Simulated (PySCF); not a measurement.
**One shape, several levels: singlet [BF2]+**

Aim: a comparison of 6 runs (HF/STO-3G, B3LYP/6-31G*, B3LYP/cc-pVTZ, BHLYP/cc-pVTZ, M06-2X/cc-pVTZ, M06-L/cc-pVTZ) of singlet [BF2]+. 

The calculation is run with PySCF 2.14.0.

1 further run of the same task is left out (set aside as unsound or not needed). Runs told in other sessions of the task aren't counted.

### 1 The structure to begin with

The species is [BF2]+ (3 atoms), meant as a singlet with charge +1. As SMILES of the parent species, `F[B]F`. Geometry: relaxed at PBE0-D4/def2-TZVP. That shape belongs to the parent species and isn't relaxed for this state.

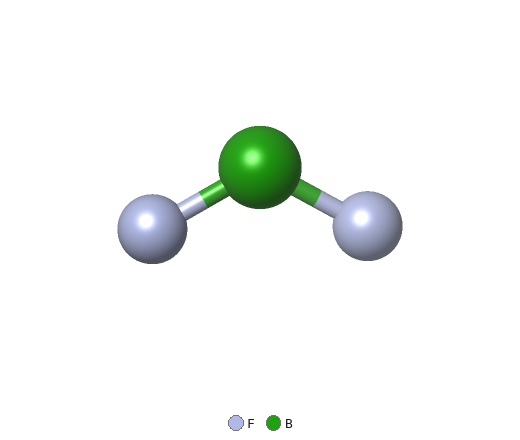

The structure, seen from a chosen angle (fluorine light blue, boron green).

### 2 A single-point energy at HF/STO-3G (run 1)

The input, input.py:

```python
from pyscf import gto, scf

molecule = gto.Mole()
molecule.atom = [
    ('F', (0.513100, -1.044300, 0.160000)),
    ('B', (0.279000, 0.240500, 0.181300)),
    ('F', (-0.802900, 0.738900, -0.354600)),
]
molecule.max_memory = 1860
molecule.charge = 1
molecule.verbose = 3
molecule.spin = 0
molecule.basis = 'sto-3g'
molecule.build()

myscf = scf.RHF(molecule)
myscf.conv_tol = 1e-10
myscf.kernel()
if not myscf.converged:
    myscf = myscf.newton().run(myscf.mo_coeff, myscf.mo_occ)

etot = myscf.e_tot
print('Final energy', etot)
```

Launch:

```sh
$ OMP_NUM_THREADS=1 python input.py
```

Output:

```text
converged SCF energy = -220.213816214365
Final energy -220.21381621436518
```

Run time: 0.6 s. Hardware: 1 thread of Arm Neoverse V1, shared host; peak memory 0.094 GiB.

### 3 The energy at B3LYP/6-31G(d) (spherical functions) (run 2)

The input, calc.py:

```python
from pyscf import gto, dft

mol = gto.M(
    atom='''
F    0.513100  -1.044300   0.160000
B    0.279000   0.240500   0.181300
F   -0.802900   0.738900  -0.354600
''',
    verbose=3,
    spin=0,
    charge=1,
    max_memory=1860,
    basis='6-31g*',
)

mf = dft.RKS(mol)
mf.xc = 'b3lyp'
mf.conv_tol = 1e-10
mf.grids.level = 5
mf.kernel()
if not mf.converged:
    mf = mf.newton().run(mf.mo_coeff, mf.mo_occ)

etot = mf.e_tot
print(f'total energy: {etot:.8f} hartree')
```

Launch:

```sh
$ OMP_NUM_THREADS=1 python calc.py
```

Output:

```text
converged SCF energy = -224.187719985009
total energy: -224.18771999 hartree
```

It took 3.6 s on 1 thread of Arm Neoverse V1, shared host; peak memory 0.24 GiB.

Runs 3 to 5 aren't shown in full; the table further down has their settings and results.

### 4 A single-point energy at M06-L/cc-pVTZ (run 6)

The input, calc.py:

```python
from pyscf import gto, dft

mol = gto.Mole()
mol.atom = [
    ('F', (0.513100, -1.044300, 0.160000)),
    ('B', (0.279000, 0.240500, 0.181300)),
    ('F', (-0.802900, 0.738900, -0.354600)),
]
mol.charge = 1
mol.verbose = 3
mol.max_memory = 1860
mol.basis = 'cc-pvtz'
mol.build()

calc0 = dft.RKS(mol)
calc0.xc = 'm06-l'
calc0.grids.level = 5
calc0.conv_tol = 1e-10
calc0.kernel()
if not calc0.converged:
    calc0 = calc0.newton().run(calc0.mo_coeff, calc0.mo_occ)

e_tot = calc0.e_tot
print('E = %.10f Eh' % e_tot)
```

Launch:

```sh
$ OMP_NUM_THREADS=1 python calc.py
```

Output:

```text
converged SCF energy = -224.241254161164
E = -224.2412541612 Eh
```

Wall time 19 s (1 thread of Arm Neoverse V1, shared host); peak memory 0.45 GiB.

### 5 All runs side by side

```csv
run,level,integration grid,energy (Eh),HOMO energy (eV),LUMO energy (eV),HOMO–LUMO gap (eV),wall time
1,HF/STO-3G,–,-220.213816,-23.83,-6.71,17.12,0.6 s
2,B3LYP/6-31G* (spherical functions),5,-224.187720,-20.73,-13.48,7.25,3.6 s
3,B3LYP/cc-pVTZ,5,-224.281114,-20.95,-13.62,7.33,8.7 s
4,BHLYP/cc-pVTZ,5,-224.191513,-23.35,-12.31,11.04,8.4 s
5,M06-2X/cc-pVTZ,5,-224.207049,-23.47,-12.44,11.03,18 s
6,M06-L/cc-pVTZ,5,-224.241254,-19.49,-13.72,5.78,19 s
```

### 6 Outcome

| quantity | value |
| --- | --- |
| run 6: total energy | -224.24125 Eh |
| run 6: HOMO energy | -19.49 eV |
| run 6: LUMO energy | -13.72 eV |
| run 6: HOMO–LUMO gap | 5.78 eV |

**Reading.** The HOMO–LUMO gap runs from 5.78 eV (M06-L/cc-pVTZ) to 17.12 eV (HF/STO-3G). The two ends differ in method and basis. Totals of different functionals can't be ranked against each other. In run 1 the basis is minimal, so the values are rough. All runs together took 58 s, the longest 19 s.
